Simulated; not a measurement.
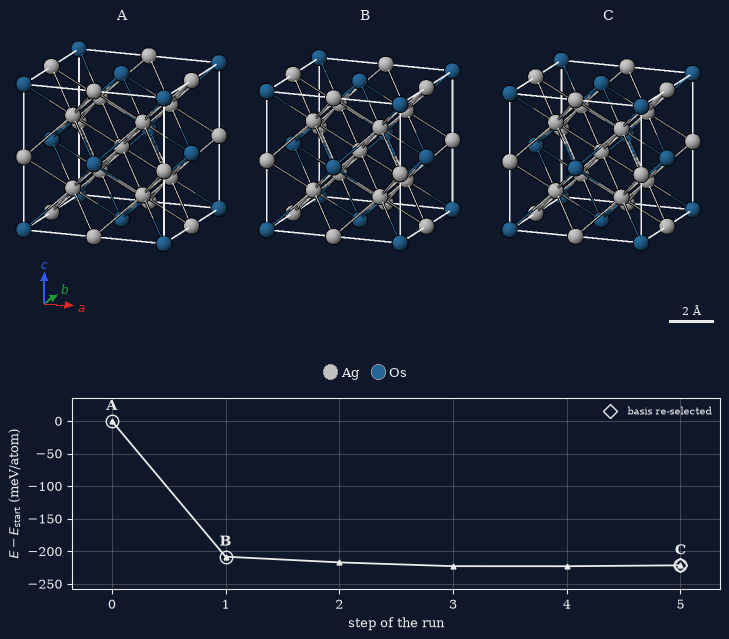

Frames of a relaxation of a crystal of Ag$_{3}$Os (built on the BiF3 (D0_3)_225 type) (coarse preliminary run), marked on the history of the run. A ball-and-stick model of the conventional cell (4 times the calculation's cell), seen slightly off an axis. Lengths and directions refer to the drawn axes.

Case: BiF3 (D0_3) type (Fm-3m, No. 225).

The calculation used DFT PBE, scalar-relativistic, plane waves, PAW.

Input file:
```yaml
crystal:
  lattice:
    - [0.0, 3.4511272752, 3.4511272752]
    - [3.4511272752, 0.0, 3.4511272752]
    - [3.4511272752, 3.4511272752, 0.0]
  atoms:
    - { symbol: Ag, position: [0.5, 0.5, 0.5] }
    - { symbol: Ag, position: [0.25, 0.25, 0.25] }
    - { symbol: Ag, position: [0.75, 0.75, 0.75] }
    - { symbol: Os, position: [0.0, 0.0, 0.0] }
basis:
  ecutwfc: 420
kpoints:
  mp_grid: { grid: [4, 4, 4] }
hamiltonian:
  xc: pbe
scf:
  occupations: { method: gaussian, width: 0.1 }
  lower_state_search: "off"
output:
  forces: true
  stress: true
  eigenvalues: true
relax:
  adjacent_minimum: "off"
  f_tol: 0.04
  max_steps: 70
  cell: { stress_tol: 0.4 }
```

Launched with:
```bash
dft run input.yaml --threads 1 --pin off --max-ram 2560MiB --backend cpu --events-out ev --progress --plain --runs-dir out
```

Q: What happens along the run?

A: The atoms keep their places relative to the cell (all moves are under 0.005 Å). The drawn cell changes as follows: a = b = c 6.902 → 6.467 Å (−6.3 %); the volume changes by −17.8 %. Near-neighbour distances that change, for instance: Ag1–Ag2 2.989 → 2.800 Å, Ag2–Os4 2.989 → 2.800 Å. The space group stays Fm-3m (No. 225). Over 4 accepted moves (5 points after the start) the energy falls by 222 meV per atom. All forces vanish by symmetry, so only the cell relaxes. Pressure: −15.63 GPa at the start and −0.01 GPa at the end. At 1 point the geometry stayed and the basis and grid were re-selected for the new cell (energy shift of 1.4 meV per atom at most each time). The run took 11 s on 1 thread of Arm Neoverse V2 (shared host), peak memory 0.35 GiB. From step 0 to 1: volume −13.9 %, energy −208 meV per atom. From step 1 to 5: volume −4.4 %, energy −13.2 meV per atom.

```csv
step,"E − E(0), meV/atom","pressure, GPa","volume, Å³/atom",note
0,0.00,-15.63,20.552,
1,-208.27,-5.56,17.690,
2,-217.00,4.24,16.431,
3,-222.82,-0.41,16.953,
4,-222.90,0.00,16.904,
5,-221.51,-0.01,16.904,"same geometry, new basis"
```
